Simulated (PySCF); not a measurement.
## Electronic structure of C4H7GeNO in real space

Input file:

```
{"job": {"kind": "uv", "xc": "wB97X-D", "basis": "def2-SVPD", "nstates": 8, "ntriplets": 3}, "charge": 0, "multiplicity": 1}
N      2.435547    -0.412015     0.017827
Ge     0.907578    -0.020475     0.939100
C     -0.571166    -1.238714     0.367071
C     -1.726086    -0.325186     0.137903
C     -1.571335     1.002316     0.104626
C     -0.251758     1.560809     0.373259
O      0.078007     2.711443     0.222911
H      3.267429     0.075000     0.322630
H      2.370846    -0.311091    -0.986965
H      1.308103    -0.186541     2.389445
H     -0.850289    -2.033629     1.058298
H     -0.311196    -1.730413    -0.573160
H     -2.700335    -0.774013    -0.017565
H     -2.386022     1.682037    -0.097520
```

Command:

```sh
OMP_NUM_THREADS=1 python probes_run.py task.json out
```

Geometry: GFN2-xTB.

The calculation used wB97X-D/def2-SVPD, SCF density, gas phase (PySCF 2.14.0).

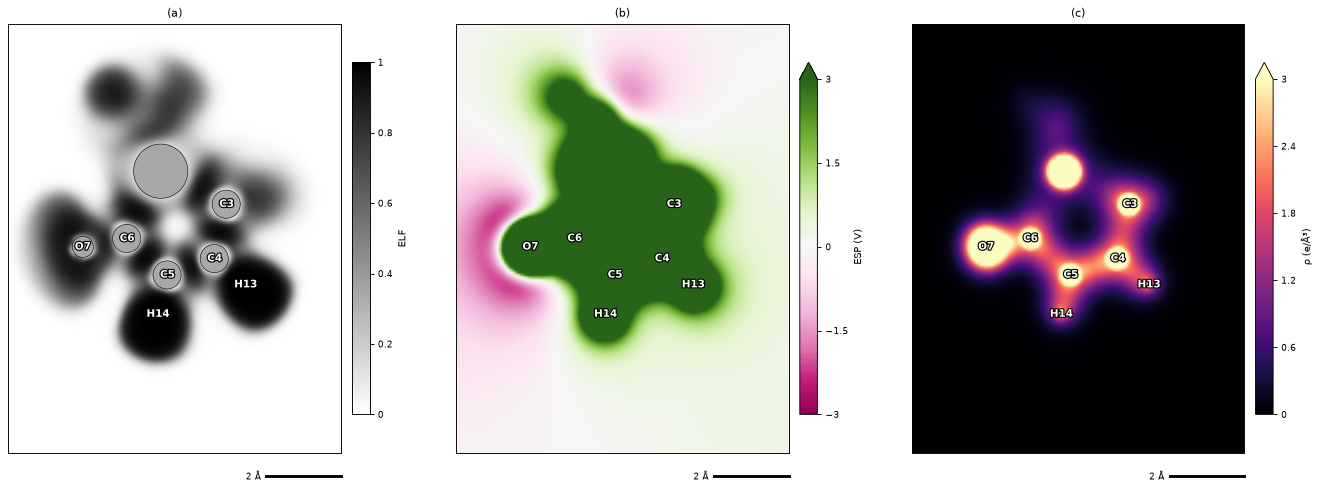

Figure 1. (a) ELF; (b) molecular electrostatic potential; (c) total electron density on the plane of atoms C3, C4 and C5. Grey discs cover the atomic cores in the ELF map.

### What does the map show?

- The section cuts through C, O and H sites.
- C–O (1.21 Å): the density is about 3.3 e/Å³ at the midpoint; the ELF peaks at about 0.85 between the atoms (a multiple bond).
- C–C (1.34 Å): the density is about 2.3 e/Å³ at the midpoint; the ELF peaks at about 0.95 between the atoms (a short, multiple covalent bond).
- C–C (1.46 Å): ρ is about 1.9 e/Å³ halfway; the ELF peaks at about 0.95 between the atoms: a covalent bond.
- The ELF also peaks beside O7, away from the bonds: lone-pair regions.
- In this plane, outside the dense part of the molecule, the potential is most negative (−2.2 V) near O7.

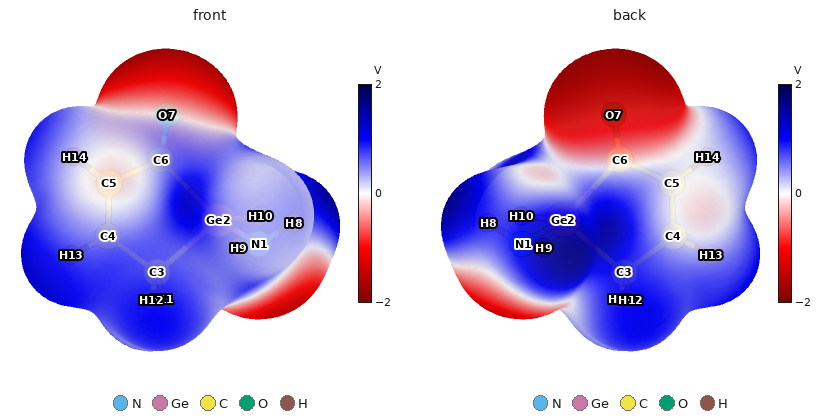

Figure 2. The electrostatic potential painted on the density surface at 0.002 e/bohr³, seen from the front and from behind; the colour scale runs from red (negative) to blue (positive).

### Which sites attract a positive test charge, and which a negative one?

A positive charge is drawn to the negative regions and a negative charge to the positive ones. The most negative region (about −1.8 V) lies over O7, the most positive (about +1.6 V) over H8 and H9. O7 is a likely acceptor of a hydrogen bond.

### How polar is the molecule by this calculation?

Its dipole moment is 2.81 D.

Run time: the TDDFT wB97X-D/def2-SVPD run behind this (14 atoms in its input) took 62 s on one thread of Arm Neoverse V1, with a peak memory of 0.94 GiB. The host was shared, so the time is rough.
